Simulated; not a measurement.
# How the atoms sit in PtSe₂

PtSe₂ in the orthorhombic space group Pnnm, a = 5.342 Å, b = 5.843 Å and c = 3.855 Å. The picture shows the structure after relaxing cell and atoms with LDA.

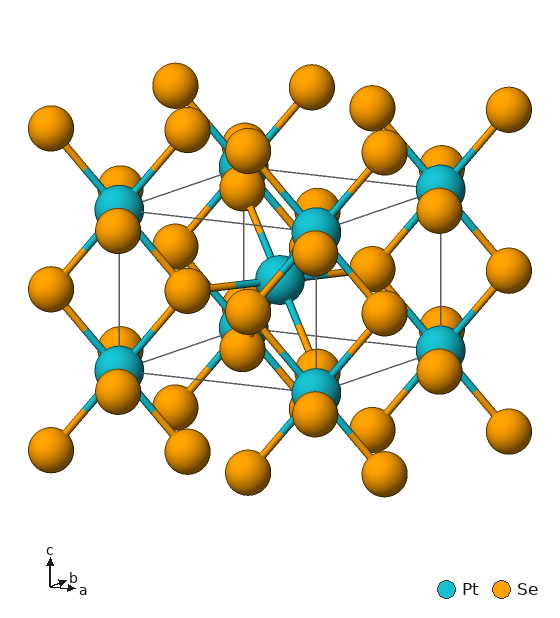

The frame is the conventional cell. Atoms beyond the cell are drawn where they complete the neighbours of those inside.

Around each Pt lie six Se, at the corners of a distorted octahedron, 2.51–2.52 Å away. The PtSe₆ octahedra share edges and corners with one another. Each Se is bound to three Pt. The bonds link all atoms into one three-dimensional net.

With 2 formula units in a cell of 120.3 Å³ the density is 9.74 g/cm³. The structure was constructed for the calculation and doesn't come from an experiment.

Run time: 26 min on 8 threads of Arm Neoverse N1, shared host (cell relaxation, LDA, PtSe2, 12 atoms, k-mesh 10×6×4, cutoff 420 eV).
